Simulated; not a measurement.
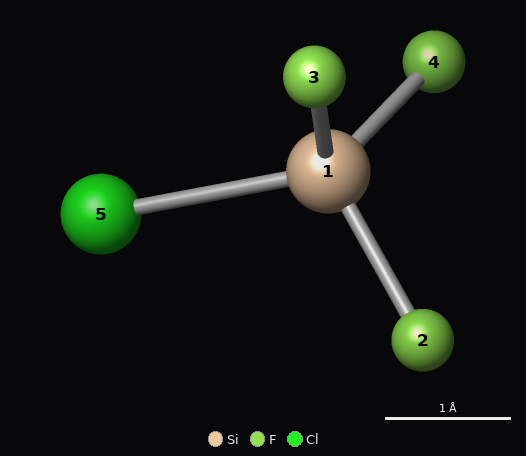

The atoms are numbered. The geometry was computed by an optimisation with PBE0-D4/def2-TZVP.

Give the bond lengths.

```
   bond  length (Å)
 Si1–F2       1.566
 Si1–F3       1.566
 Si1–F4       1.566
Si1–Cl5       2.000
```

Time and hardware: the PBE0-D4/def2-TZVP relaxation behind this (5 atoms in its input) took 4.1 s (wall time) on 8 threads of Arm Neoverse V2. The host was shared, so the time is rough. The program was a development build.
